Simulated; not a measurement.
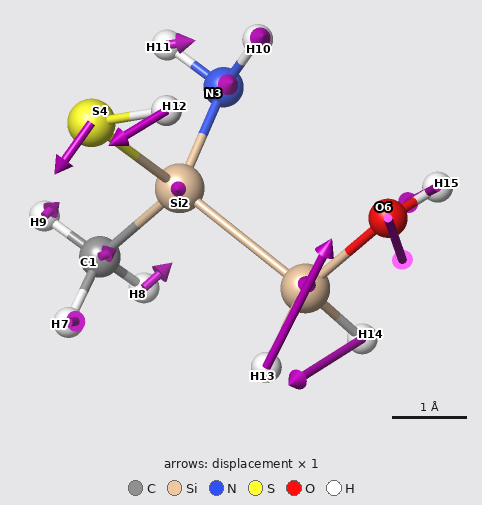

A relaxation of CH9NOSSi2. The starting structure is drawn; purple arrows show the displacements, at their true length. The two geometries are superimposed by the best rigid fit.

The picture is a ball-and-stick view, seen at a tilt.

The run was meant to prepare an end point of a later path (hydrogen shift) calculation, from a guessed geometry; whether the relaxed structure still is that end point isn't judged here.

Method: RKS B3LYP/6-31G* in the program. Set-up: no spin polarisation; force threshold 0.02 eV/Å; at most 50 steps.

Q: Describe the change and its energy.

A: The largest move after the best rigid fit is that of an H atom, 2.08 Å. Largest moves by element: H 2.08 Å, O 1.75 Å, S 0.87 Å, N 0.46 Å, Si 0.31 Å, C 0.29 Å. Some distances before and after: C–H 1.015 → 1.097 Å, N–Si 1.684 → 1.754 Å, C–Si 1.832 → 1.884 Å, H–Si 1.524 → 1.486 Å. Bond angles that change, for instance: N–Si–S 101.8° → 117.4°, N–Si–Si 112.8° → 102.6°, Si–N–H 110.7° → 117.9°. Among other motions, groups turn about O–Si by about 115°, Si–Si by about 95°. Over 42 accepted moves (48 points after the start) the energy falls by 14.9 kcal/mol. Largest force component: 3 eV/Å at the start, 0.014 eV/Å at the end. The line search rejected the trial steps at points 4, 15, 16, 30, 32, 39 of the run, counted from 0. The run took 4.9 min on 2 threads of AMD EPYC 7R43 64-Core Processor (Zen 3), with other jobs on the host, peak memory 0.34 GiB.
